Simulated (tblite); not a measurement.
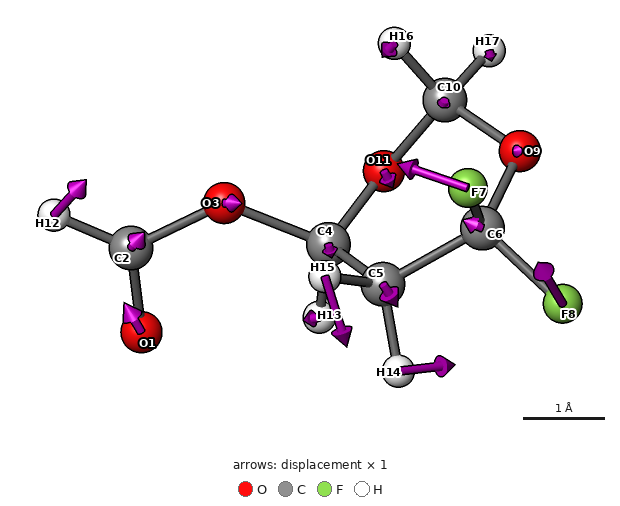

A relaxation of C5H6F2O4. The starting structure is drawn; purple arrows show the displacements, at their true length. The two geometries are superimposed by the best rigid fit.

Style: ball-and-stick. Shown at a tilt.

These are results of GFN2-xTB geometry optimisation, gas phase in tblite, not measurements. 

### Describe the change and its energy.

The atom that moves furthest after the best rigid fit is F8 (1.02 Å). By element the largest moves are F 1.02 Å, H 0.99 Å, O 0.49 Å, C 0.41 Å. Some distances before and after: O1–C2 1.287 → 1.190 Å, C5–C6 1.480 → 1.527 Å, O9–C10 1.367 → 1.412 Å, C5–H15 1.130 → 1.089 Å. Among the angles between lasting bonds that change: O3–C2–H12 122.4° → 107.9°, O1–C2–O3 115.9° → 126.7°, C4–C5–C6 116.3° → 109.0°. Groups turn about C5–C6 by about 45°, C4–C5 by about 40°, C6–O9 by about 25°. Over 123 geometry steps the energy falls by 1.035 eV. The run took 1.4 s on 1 thread of Arm Neoverse N1, on a shared host.
